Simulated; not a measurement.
# TmZn: a trial structure relaxed, part 2 of 3

The task: take a trial cell of TmZn to zero force and stress.

DFT PBE, scalar-relativistic, plane waves, PAW; 4f electrons in the core of a trivalent norm-conserving potential. Earlier steps stand in the parts before.

## Step 3: Coarse relaxation

The input, input.yaml:

```yaml
crystal:
  lattice:
    - [3.87617315, 0.0, 0.0]
    - [-1.93808658, 3.35686442, 0.0]
    - [0.0, 0.0, 6.26064626]
  atoms:
    - { symbol: Tm, position: [0.33333333, 0.66666667, 0.25] }
    - { symbol: Tm, position: [0.66666667, 0.33333333, 0.75] }
    - { symbol: Zn, position: [0.0, 0.0, 0.0] }
    - { symbol: Zn, position: [0.0, 0.0, 0.5] }
basis:
  ecutwfc: 690
kpoints:
  mp_grid: { grid: [6, 6, 4] }
hamiltonian:
  xc: pbe
  pseudopotentials:
    kind: paw
    paw: { Tm: "pseudopotentials/pbe/nc/lanthanide_3plus/Tm.nc.paw" }
scf:
  occupations: { method: gaussian, width: 0.1 }
  lower_state_search: "off"
output:
  forces: true
  stress: true
  eigenvalues: true
relax:
  adjacent_minimum: "off"
  f_tol: 0.04
  max_steps: 70
  cell: { stress_tol: 0.4 }
```

On the command line:

```
$ dft run input.yaml --threads 1 --pin off --max-ram 2560MiB --backend cpu --events-out ev --progress --plain --runs-dir out
```

Log:

```text
Warning: RAYON_NUM_THREADS=1 ignored (pool sized by the plan → 1); use --threads N
Tm: read from a norm-conserving record beside PAW files; such a site has no one-centre terms, and under a hybrid no exact exchange with its core (scaled_semilocal), whatever hamiltonian.pseudopotentials.frozen_core_exchange says
Engine: dft, x86_64-unknown-linux-gnu
Pseudopotentials: kind: paw
Pseudopotential: Tm, nc, valence charge 11, recommended cutoff 680.284656 eV (normal), <dir>
Pseudopotential: Zn, paw, valence charge 12, recommended cutoff 420 eV (normal), Zn.paw
Functional definition: PBE
  parameter kappa = 0.804
  parameter beta = 0.06672455060314922
  exchange = pbe_x(kappa = kappa, mu = beta*pi^2/3)
  correlation = pbe_c(beta = beta)
Crystal: 4 atoms, lattice volume = 81.462 Å³
Basis set: ecut = 690 eV, 3393 PW (Γ), exchange–correlation on 72×72×108 points (8 copies of the dense FFT grid, shifted against one another)
Bands: 28, of which v1, the nominal top of the filled ones, is band 23 counted from 1 (22 counted from 0)
Symmetry: 24 space group operations
Space group: P63/mmc (ITA 194), of the structure as read, at distance tolerance 4.3e-5 Å
k-points: 21 of 144
Non-local potential: Tm, projectors of the file, l = 0: 2, l = 1: 2, l = 2: 2, l = 3: 1
Non-local potential: Zn, projectors of the file, l = 0: 2, l = 1: 2, l = 2: 3, l = 3: 1
PAW form: soft (Blöchl's): semilocal exchange-correlation on the pseudo side does not see the compensation charge
PAW one-centre angular grid: Zn, 590 points (default); XC on 64 Gauss nodes
Initial density: superposition of atomic densities (chi_scale 0.1, normalization cell, long waves kept (reshape's long-wave potential 0.00 eV rms))
Initial wavefunctions: pseudopotential atomic-orbital guess
Functional: x = pbe(κ = 0.804, μ = 0.2195149727645171), c = pbe(β = 0.06672455060314922)
SCF iter   1: F=—  HF=-9134.857146 eV  |F-HF|=—  |Δ(HF+E_count)|=         —  Δρ=9.98e-2  dr2=5.98e0  ethr=3.10e-3  ⟨swp⟩=6.0  Hψ=2762  notcnv=0
preconditioner: auto → Kerker (q_TF=auto, 2.480 Å⁻¹)  [metal: Δε(μ)=0.052 eV  Ē_g=12.120 eV  σ=0.100 eV  W_gap=0.29  n_scr=22 (ndim 8)  ℏωp=26.7 eV  f_vac=0.000  D(μ)=6.97/eV (n_scr^D=96)]
SCF iter   2: F=—  HF=-9133.920291 eV  |F-HF|=—  |Δ(HF+E_count)|=   9.37e-1  Δρ=2.89e-2  dr2=2.01e-1  ethr=3.10e-3  ⟨swp⟩=4.0  Hψ=1628  notcnv=0  defer=10
SCF iter   3: F=—  HF=-9133.459581 eV  |F-HF|=—  |Δ(HF+E_count)|=   4.61e-1  Δρ=1.68e-2  dr2=2.61e-1  ethr=4.37e-4  ⟨swp⟩=3.4  Hψ=1437  notcnv=0  defer=11
SCF iter   4: F=—  HF=-9133.381825 eV  |F-HF|=—  |Δ(HF+E_count)|=   7.78e-2  Δρ=5.70e-3  dr2=2.76e-2  ethr=4.37e-4  ⟨swp⟩=2.0  Hψ=1043  notcnv=0  defer=10
SCF iter   5: F=—  HF=-9133.390627 eV  |F-HF|=—  |Δ(HF+E_count)|=   8.80e-3  Δρ=3.23e-3  dr2=4.43e-3  ethr=6.01e-5  ⟨swp⟩=2.0  Hψ=921  notcnv=0  defer=10
SCF iter   6: F=—  HF=-9133.389692 eV  |F-HF|=—  |Δ(HF+E_count)|=   9.34e-4  Δρ=5.01e-4  dr2=1.58e-4  ethr=9.62e-6  ⟨swp⟩=2.0  Hψ=968  notcnv=0  defer=10
SCF iter   7: F=—  HF=-9133.389675 eV  |F-HF|=—  |Δ(HF+E_count)|=   1.72e-5  Δρ=7.61e-5  dr2=2.64e-6  ethr=3.43e-7  ⟨swp⟩=2.0  Hψ=902  notcnv=0  defer=10
SCF iter   8: F=—  HF=-9133.389688 eV  |F-HF|=—  |Δ(HF+E_count)|=   1.29e-5  Δρ=1.86e-5  dr2=2.89e-7  ethr=5.73e-9  ⟨swp⟩=2.0  Hψ=1032  notcnv=0  defer=10
SCF iter   9: F=-9133.389688 eV  HF=-9133.389688 eV  |F-HF|=1.70e-8  |Δ(HF+E_count)|=   7.85e-8  Δρ=5.05e-6  dr2=1.68e-8  ethr=2.17e-10  ⟨swp⟩=8.3  Hψ=3230  notcnv=0
SCF 1 converged in 9 iterations: F = -9133.389688 eV  dr2 = 1.68e-8
relax step   1: F+E_penalty+E_count = -9133.38968798 eV  Δ(F+E_penalty+E_count) = +0.000e0 eV  max|allowed force component| = 3.701e-17 eV/Å  Δτ_max = 0.0000 Å  P = +15.968 GPa  Ω = 81.462 Å³  (9 SCF iters, dr2 threshold 1.00e-7 eV, accepted)
Crystal: 4 atoms, lattice volume = 92.947 Å³
Basis set: ecut = 690 eV, 3827 PW (Γ), exchange–correlation on 72×72×108 points (8 copies of the dense FFT grid, shifted against one another)
Initial density: handed on by an earlier stage of this run
Initial wavefunctions: those handed on with the density
iter 1 solved again at ethr=4.60e-4 eV; its pass at ethr=3.10e-3 eV (dr2=2.12e-1 eV) is discarded
SCF iter   1: F=—  HF=-9134.095806 eV  |F-HF|=—  |Δ(HF+E_count)|=         —  Δρ=1.56e-2  dr2=2.07e-1  ethr=4.60e-4  ⟨swp⟩=2.0  Hψ=4303  notcnv=0
preconditioner: auto → Kerker (q_TF=auto, 2.426 Å⁻¹)  [metal: Δε(μ)=0.008 eV  Ē_g=7.798 eV  σ=0.100 eV  W_gap=0.05  n_scr=22 (ndim 8)  ℏωp=21.1 eV  f_vac=0.000  D(μ)=6.84/eV (n_scr^D=72)]
SCF iter   2: F=—  HF=-9134.044008 eV  |F-HF|=—  |Δ(HF+E_count)|=   5.18e-2  Δρ=3.42e-3  dr2=1.64e-2  ethr=4.49e-4  ⟨swp⟩=3.4  Hψ=1254  notcnv=0
SCF iter   3: F=—  HF=-9134.030323 eV  |F-HF|=—  |Δ(HF+E_count)|=   1.37e-2  Δρ=3.42e-3  dr2=1.65e-2  ethr=3.57e-5  ⟨swp⟩=2.5  Hψ=1286  notcnv=0  defer=10
SCF iter   4: F=—  HF=-9134.024675 eV  |F-HF|=—  |Δ(HF+E_count)|=   5.65e-3  Δρ=1.41e-3  dr2=8.69e-4  ethr=3.57e-5  ⟨swp⟩=2.2  Hψ=928  notcnv=0  defer=10
SCF iter   5: F=—  HF=-9134.025295 eV  |F-HF|=—  |Δ(HF+E_count)|=   6.19e-4  Δρ=2.94e-4  dr2=9.11e-5  ethr=1.89e-6  ⟨swp⟩=2.0  Hψ=994  notcnv=0  defer=9
SCF iter   6: F=—  HF=-9134.025204 eV  |F-HF|=—  |Δ(HF+E_count)|=   9.07e-5  Δρ=1.02e-4  dr2=8.41e-6  ethr=1.98e-7  ⟨swp⟩=3.0  Hψ=1248  notcnv=0  defer=9
SCF iter   7: F=—  HF=-9134.025193 eV  |F-HF|=—  |Δ(HF+E_count)|=   1.16e-5  Δρ=2.25e-5  dr2=5.50e-7  ethr=1.83e-8  ⟨swp⟩=3.0  Hψ=1121  notcnv=0  defer=9
SCF iter   8: F=-9134.025192 eV  HF=-9134.025192 eV  |F-HF|=1.17e-7  |Δ(HF+E_count)|=   8.24e-7  Δρ=8.60e-6  dr2=7.76e-8  ethr=8.70e-10  ⟨swp⟩=9.8  Hψ=3415  notcnv=0
SCF 2 converged in 8 iterations: F = -9134.025192 eV  dr2 = 7.76e-8
relax step   2: F+E_penalty+E_count = -9134.02519168 eV  Δ(F+E_penalty+E_count) = -6.355e-1 eV  max|allowed force component| = 1.388e-16 eV/Å  Δτ_max = 0.0000 Å  P = +3.345 GPa  Ω = 92.947 Å³  energy of the carried Pulay correction = -1.678e-2 eV  (8 SCF iters, dr2 threshold 4.00e-7 eV, accepted)
Crystal: 4 atoms, lattice volume = 96.526 Å³
Basis set: ecut = 690 eV, 3995 PW (Γ), exchange–correlation on 72×72×108 points (8 copies of the dense FFT grid, shifted against one another)
iter 1 solved again at ethr=2.67e-5 eV; its pass at ethr=3.10e-3 eV (dr2=1.23e-2 eV) is discarded
SCF iter   1: F=—  HF=-9134.069658 eV  |F-HF|=—  |Δ(HF+E_count)|=         —  Δρ=4.10e-3  dr2=1.45e-2  ethr=2.67e-5  ⟨swp⟩=2.0  Hψ=3838  notcnv=0
preconditioner: auto → Kerker (q_TF=auto, 2.411 Å⁻¹)  [metal: Δε(μ)=0.026 eV  Ē_g=7.367 eV  σ=0.100 eV  W_gap=0.15  n_scr=22 (ndim 8)  ℏωp=20.7 eV  f_vac=0.000  D(μ)=6.84/eV (n_scr^D=72)]
SCF iter   2: F=—  HF=-9134.066342 eV  |F-HF|=—  |Δ(HF+E_count)|=   3.32e-3  Δρ=9.02e-4  dr2=9.98e-4  ethr=2.67e-5  ⟨swp⟩=3.3  Hψ=1112  notcnv=0
SCF iter   3: F=—  HF=-9134.065379 eV  |F-HF|=—  |Δ(HF+E_count)|=   9.63e-4  Δρ=9.45e-4  dr2=1.23e-3  ethr=2.17e-6  ⟨swp⟩=3.8  Hψ=1204  notcnv=0
SCF iter   4: F=—  HF=-9134.064947 eV  |F-HF|=—  |Δ(HF+E_count)|=   4.32e-4  Δρ=3.67e-4  dr2=5.66e-5  ethr=2.17e-6  ⟨swp⟩=2.0  Hψ=912  notcnv=0
SCF iter   5: F=—  HF=-9134.065001 eV  |F-HF|=—  |Δ(HF+E_count)|=   5.32e-5  Δρ=1.36e-4  dr2=1.21e-5  ethr=1.23e-7  ⟨swp⟩=2.2  Hψ=1176  notcnv=0
SCF iter   6: F=—  HF=-9134.064990 eV  |F-HF|=—  |Δ(HF+E_count)|=   1.05e-5  Δρ=2.65e-5  dr2=4.69e-7  ethr=2.63e-8  ⟨swp⟩=3.4  Hψ=1126  notcnv=0
SCF iter   7: F=-9134.064990 eV  HF=-9134.064990 eV  |F-HF|=2.92e-8  |Δ(HF+E_count)|=   6.79e-9  Δρ=3.62e-6  dr2=2.09e-8  ethr=8.70e-10  ⟨swp⟩=8.7  Hψ=3336  notcnv=0
SCF 3 converged in 7 iterations: F = -9134.064990 eV  dr2 = 2.09e-8
relax step   3: F+E_penalty+E_count = -9134.06499003 eV  Δ(F+E_penalty+E_count) = -3.980e-2 eV  max|allowed force component| = 1.156e-16 eV/Å  Δτ_max = 0.0000 Å  P = +0.610 GPa  Ω = 96.526 Å³  energy of the carried Pulay correction = -2.158e-2 eV  (7 SCF iters, dr2 threshold 4.00e-7 eV, accepted)
[... from here on, the SCF cycles and remarks between the steps are left out ...]
relax step   4: F+E_penalty+E_count = -9134.06766672 eV  Δ(F+E_penalty+E_count) = -2.677e-3 eV  max|allowed force component| = 9.021e-17 eV/Å  Δτ_max = 0.0000 Å  P = -0.023 GPa  Ω = 97.396 Å³  energy of the carried Pulay correction = -2.271e-2 eV  (5 SCF iters, dr2 threshold 4.00e-7 eV, accepted)
relax step   5: F+E_penalty+E_count = -9134.08458550 eV  Δ(F+E_penalty+E_count) = -1.692e-2 eV  max|allowed force component| = 1.850e-17 eV/Å  Δτ_max = 0.0000 Å  P = -1.213 GPa  Ω = 98.817 Å³  energy of the carried Pulay correction = -2.456e-2 eV  (8 SCF iters, accepted)
relax step   6: F+E_penalty+E_count = -9134.15537332 eV  Δ(F+E_penalty+E_count) = -7.079e-2 eV  max|allowed force component| = 4.163e-17 eV/Å  Δτ_max = 0.0000 Å  P = -1.862 GPa  Ω = 98.940 Å³  energy of the carried Pulay correction = -2.474e-2 eV  (7 SCF iters, dr2 threshold 4.00e-7 eV, accepted)
relax step   7: F+E_penalty+E_count = -9134.19611234 eV  Δ(F+E_penalty+E_count) = -4.074e-2 eV  max|allowed force component| = 2.197e-17 eV/Å  Δτ_max = 0.0000 Å  P = -2.121 GPa  Ω = 98.267 Å³  energy of the carried Pulay correction = -2.389e-2 eV  (7 SCF iters, dr2 threshold 4.00e-7 eV, accepted)
relax step   8: F+E_penalty+E_count = -9134.22114181 eV  Δ(F+E_penalty+E_count) = -2.503e-2 eV  max|allowed force component| = 3.469e-17 eV/Å  Δτ_max = 0.0000 Å  P = +0.914 GPa  Ω = 93.576 Å³  energy of the carried Pulay correction = -1.770e-2 eV  (7 SCF iters, dr2 threshold 4.00e-7 eV, accepted)
relax step   9: F+E_penalty+E_count = -9134.22315579 eV  Δ(F+E_penalty+E_count) = -2.014e-3 eV  max|allowed force component| = 6.823e-17 eV/Å  Δτ_max = 0.0000 Å  P = +0.014 GPa  Ω = 94.847 Å³  energy of the carried Pulay correction = -1.941e-2 eV  (7 SCF iters, dr2 threshold 4.00e-7 eV, accepted)
relax step  10: F+E_penalty+E_count = -9134.35081544 eV  Δ(F+E_penalty+E_count) = -1.277e-1 eV  max|allowed force component| = 5.551e-17 eV/Å  Δτ_max = 0.0000 Å  P = +1.194 GPa  Ω = 94.847 Å³  stress off target by 2.75e0 GPa  SCF on the basis re-selected at this cell (its energy is not comparable with the rows above)  (6 SCF iters)
relax step  11: F+E_penalty+E_count = -9134.38615585 eV  Δ(F+E_penalty+E_count) = -3.534e-2 eV  max|allowed force component| = 5.435e-17 eV/Å  Δτ_max = 0.0000 Å  P = +0.342 GPa  Ω = 95.726 Å³  energy of the carried Pulay correction = -1.184e-3 eV  (6 SCF iters, dr2 threshold 4.00e-7 eV, accepted)
relax step  12: F+E_penalty+E_count = -9134.42052511 eV  Δ(F+E_penalty+E_count) = -3.437e-2 eV  max|allowed force component| = 6.939e-18 eV/Å  Δτ_max = 0.0000 Å  P = +0.090 GPa  Ω = 95.639 Å³  energy of the carried Pulay correction = -1.052e-3 eV  (6 SCF iters, dr2 threshold 4.00e-7 eV, accepted)
relax step  13: F+E_penalty+E_count = -9134.45079709 eV  Δ(F+E_penalty+E_count) = -3.027e-2 eV  max|allowed force component| = 1.850e-17 eV/Å  Δτ_max = 0.0000 Å  P = +0.093 GPa  Ω = 94.843 Å³  energy of the carried Pulay correction = +3.884e-5 eV  (7 SCF iters, dr2 threshold 4.00e-7 eV, accepted)
relax step  14: F+E_penalty+E_count = -9134.44274188 eV  Δ(F+E_penalty+E_count) = +8.055e-3 eV  max|allowed force component| = 2.313e-18 eV/Å  Δτ_max = 0.0000 Å  P = +0.146 GPa  Ω = 93.876 Å³  energy of the carried Pulay correction = +1.267e-3 eV  (7 SCF iters, dr2 threshold 4.00e-7 eV, rejected (line search))
relax step  15: F+E_penalty+E_count = -9134.45631520 eV  Δ(F+E_penalty+E_count) = -5.518e-3 eV  max|allowed force component| = 8.674e-18 eV/Å  Δτ_max = 0.0000 Å  P = -0.004 GPa  Ω = 94.699 Å³  energy of the carried Pulay correction = +2.309e-4 eV  (8 SCF iters, accepted)
relax step  16: F+E_penalty+E_count = -9134.48425028 eV  Δ(F+E_penalty+E_count) = -2.794e-2 eV  max|allowed force component| = 6.939e-18 eV/Å  Δτ_max = 0.0000 Å  P = +0.296 GPa  Ω = 94.699 Å³  stress off target by 1.10e0 GPa  SCF on the basis re-selected at this cell (its energy is not comparable with the rows above)  (5 SCF iters)
relax step  17: F+E_penalty+E_count = -9134.48926442 eV  Δ(F+E_penalty+E_count) = -5.014e-3 eV  max|allowed force component| = 4.626e-18 eV/Å  Δτ_max = 0.0000 Å  P = +0.148 GPa  Ω = 94.752 Å³  energy of the carried Pulay correction = -4.994e-5 eV  (5 SCF iters, dr2 threshold 4.00e-7 eV, accepted)
iter 1 solved again at ethr=1.50e-8 eV; its pass at ethr=3.10e-3 eV (dr2=6.91e-6 eV) is discarded
SCF iter   1: F=—  HF=-9134.489510 eV  |F-HF|=—  |Δ(HF+E_count)|=         —  Δρ=6.53e-5  dr2=4.20e-7  ethr=1.50e-8  ⟨swp⟩=3.9  Hψ=4881  notcnv=0
preconditioner: auto → Resta (q_TF=auto, 2.419 Å⁻¹)  ε∞=9.9  [insulator: Δε(μ)=0.145 eV  Ē_g=7.021 eV  σ=0.100 eV  W_gap=0.69  n_scr=24 (ndim 8)  ℏωp=20.9 eV  f_vac=0.000  D(μ)=2.32/eV (n_scr^D=10)  ε∞_Penn≈9.9]
SCF iter   2: F=—  HF=-9134.489549 eV  |F-HF|=—  |Δ(HF+E_count)|=   3.88e-5  Δρ=3.41e-5  dr2=1.25e-7  ethr=9.14e-10  ⟨swp⟩=1.5  Hψ=749  notcnv=0
SCF iter   3: F=—  HF=-9134.489550 eV  |F-HF|=—  |Δ(HF+E_count)|=   5.67e-7  Δρ=4.89e-6  dr2=1.34e-8  ethr=2.72e-10  ⟨swp⟩=2.0  Hψ=999  notcnv=0
SCF iter   4: F=-9134.489550 eV  HF=-9134.489550 eV  |F-HF|=2.38e-10  |Δ(HF+E_count)|=   1.05e-8  Δρ=1.93e-6  dr2=2.24e-9  ethr=5.57e-12  ⟨swp⟩=6.3  Hψ=2853  notcnv=0
SCF 18 converged in 4 iterations: F = -9134.489550 eV  dr2 = 2.24e-9
relax step  18: F+E_penalty+E_count = -9134.48954958 eV  Δ(F+E_penalty+E_count) = -2.852e-4 eV  max|allowed force component| = 4.626e-18 eV/Å  Δτ_max = 0.0000 Å  P = +0.153 GPa  Ω = 94.752 Å³  stress off target by 2.66e-1 GPa  SCF on the basis re-selected at this cell (its energy is not comparable with the rows above)  (4 SCF iters)
basis re-selected at this cell: Δ(F+E_penalty+E_count) = -2.852e-4 eV, ΔP = +0.004 GPa vs the last step (what re-selecting the basis moved, of the pressure what is left beyond the Pulay correction that the steps carried, after the strain that the cell walked since its last selection, with what the two solves' SCF thresholds leave and, on support functions, any second-order correction that the steps lacked; it is no measure of the basis error at this ecutwfc). This SCF's stress stands 2.66e-1 GPa from its target on what of the cell is left free (relax.cell.stress_tol is 4.00e-1 GPa) and its largest allowed force component is 4.63e-18 eV/Å (relax.f_tol is 4.00e-2 eV/Å): within both
SCF converged after 4 iterations
Free energy (F): -9134.489550 eV
Harris-Foulkes:  -9134.489550 eV  (|F-HF|=2.38e-10)
Internal energy: -9134.477969 eV  (E = F + TS)
E sigma→0 (E₀):  -9134.483759 eV
Entropy (-TS):   -0.011580 eV (-2.895 meV/atom)
Fermi energy:    9.503629 eV
--- Per-component energies (eV) ---
  E_band       = -234.991824
  E_kinetic    = 883.305447
  E_local      = -4685.703174  (includes V_loc(G=0)·N_el)
  E_nonlocal   = 1181.839125
  E_hartree    = 1844.288153
  E_xc         = -909.000848
  E_vxc        = -525.721258  (∫ρ·V_xc dr)
  E_paw        = -3645.821219  (= ΣΔE_a)
  E_vpaw       = -777.286319  (= ΣTr[D̂ρ^β])
  E_aug_tail   = 0.000044  (compensation charges beyond the density's cutoff)
  E_ewald      = -3803.385498
  E_smearing   = -0.011580  (= −TS)
  E_closure    = -0.000000  (closes the sum)
  Σ components = -9134.489550   (vs F -9134.489550, Δ=0.00e0)
--- Forces (eV/Å), atoms counted from 1 ---
  atom   1  Tm    -0.00000000    -0.00000000     0.00000000
  atom   2  Tm     0.00000000     0.00000000     0.00000000
  atom   3  Zn     0.00000000    -0.00000000     0.00000000
  atom   4  Zn    -0.00000000     0.00000000     0.00000000
  max |Σ_I F_I| component: 4.21e-30 eV/Å
--- Stress (GPa, compression-positive) ---
        0.095930      -0.000000      -0.000000
       -0.000000       0.095930       0.000000
       -0.000000       0.000000       0.265910
  P = ⅓ Tr σ = 0.1526 GPa (1.526 kbar)
--- Band table (eV; the first three rows and the last of 21) ---
  k-point 0: bands = ["-43.0274", "-43.0271", "-15.9287", "-15.8975", "-15.6347", "-15.6347", "-15.6329", "-15.6329", "2.4884", "2.6217", "2.6898", "2.6955", "2.6955", "2.7369", "2.7369", "2.7707", "2.7707", "2.7974", "2.7974", "4.6065", "5.3639", "9.1535", "11.3532", "11.5960", "11.5960", "12.0538", "12.0538", "12.0611"]
  k-point 1: bands = ["-43.0274", "-43.0271", "-15.9243", "-15.9023", "-15.6346", "-15.6346", "-15.6332", "-15.6332", "2.6205", "2.6659", "2.6792", "2.7015", "2.7015", "2.7308", "2.7308", "2.7746", "2.7746", "2.7934", "2.7934", "3.8984", "6.2367", "8.5890", "11.6356", "11.6453", "11.6453", "11.9606", "11.9606", "12.0559"]
  k-point 2: bands = ["-43.0272", "-43.0272", "-15.9134", "-15.9134", "-15.6339", "-15.6339", "-15.6339", "-15.6339", "2.6536", "2.6536", "2.7161", "2.7161", "2.7161", "2.7161", "2.7840", "2.7840", "2.7840", "2.7840", "3.1426", "3.1426", "7.4584", "7.4584", "11.7830", "11.7830", "11.7830", "11.7830", "11.9573", "11.9573"]
  k-point 20: bands = ["-43.0052", "-43.0052", "-15.8904", "-15.8904", "-15.8832", "-15.8832", "-15.8484", "-15.8484", "2.6413", "2.6413", "2.7324", "2.7324", "2.7730", "2.7730", "2.7746", "2.7746", "2.7850", "2.7850", "6.8572", "6.8572", "8.3951", "8.3951", "9.3047", "9.3047", "9.5905", "9.5905", "12.3785", "12.3785"]
--- Relaxed structure (15 steps of the walk, 14 accepted, 3 SCFs on fresh bases) ---
  F+E_penalty+E_count = -9134.48954958 eV   max|allowed force component| = 4.626e-18 eV/Å   (the final SCF, on the basis selected at the relaxed cell)
  cell:  # Å, volume = 94.7516 Å³
    - [3.554474074605118, 2.647168353250242e-9, 0.0]
    - [-1.777237039595074, 3.078264844377632, 0.0]
    - [0.0, 0.0, 8.659746260432543]
  atoms:
    - { symbol: Tm, position: [0.33333333333333326, 0.6666666666666664, 0.24999999999999997] }
    - { symbol: Tm, position: [0.6666666666666666, 0.3333333333333333, 0.7499999999999999] }
    - { symbol: Zn, position: [-1.9246354658507006e-33, -7.871216094979136e-34, -1.1245528346661377e-35] }
    - { symbol: Zn, position: [-1.9066432602245184e-33, -9.840420828203991e-34, 0.49999999999999994] }
```

It took 4.7 min on 1 thread of Intel Xeon at 2.50GHz (Skylake/Cascade Lake), shared host; peak memory 0.48 GiB.

The steps of the relaxation:

```csv
step,E - E(step 1) (eV/cell),largest force component (eV/Å),pressure (GPa),volume (Å³)
1,0.0000,0.0000,15.97,81.46
2,-0.6355,0.0000,3.34,92.95
3,-0.6753,0.0000,0.61,96.53
4,-0.6780,0.0000,-0.02,97.40
5,-0.6949,0.0000,-1.21,98.82
6,-0.7657,0.0000,-1.86,98.94
7,-0.8064,0.0000,-2.12,98.27
8,-0.8315,0.0000,0.91,93.58
9,-0.8335,0.0000,0.01,94.85
10,-0.9611,0.0000,1.19,94.85
11,-0.9965,0.0000,0.34,95.73
12,-1.0308,0.0000,0.09,95.64
13,-1.0611,0.0000,0.09,94.84
14,-1.0531,0.0000,0.15,93.88
15,-1.0666,0.0000,0.00,94.70
16,-1.0946,0.0000,0.30,94.70
17,-1.0996,0.0000,0.15,94.75
18,-1.0999,0.0000,0.15,94.75
```

Step 1 is the start. Steps 10, 16, 18 each repeat the geometry before them on a plane-wave basis chosen anew, so the energy can jump there without any move. Step 14 was tried and not accepted.

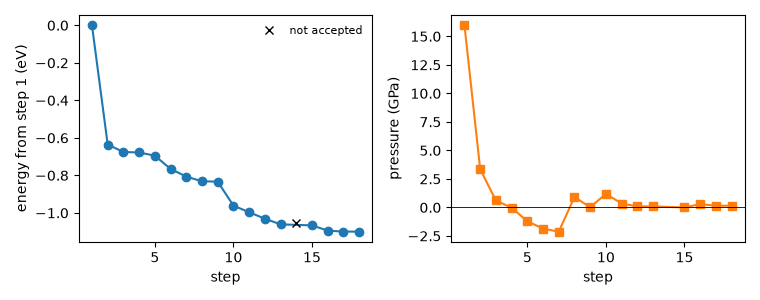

Energy and pressure along the relaxation.

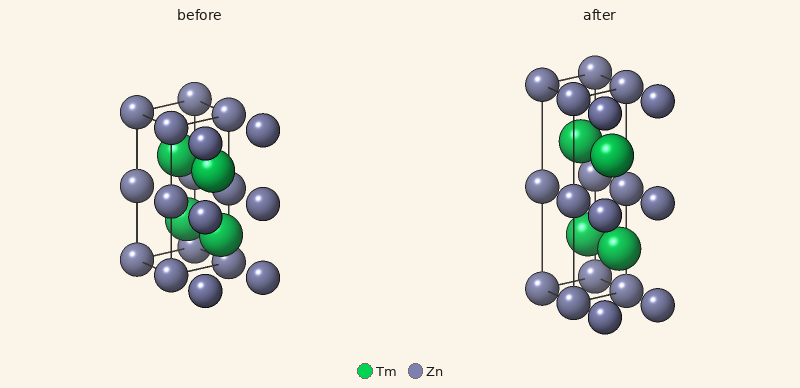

The structure before (left) and after (right) the relaxation, drawn at the same scale.

|  | before | after | change |
| --- | --- | --- | --- |
| a (Å) | 3.876 | 3.554 | -8.3 % |
| b (Å) | 3.876 | 3.554 | -8.3 % |
| c (Å) | 6.261 | 8.660 | +38.3 % |
| volume (Å³/atom) | 20.37 | 23.69 | +16.3 % |
| shortest distance (Å) | 2.731 | 2.983 | +9.2 % |
| space group (0.01 Å) | P6_3/mmc | P6_3/mmc | same |

Forces and stress were held to the start's 24 operations: a distortion of lower symmetry was not tested.

(Continued in part 3 of 3.)
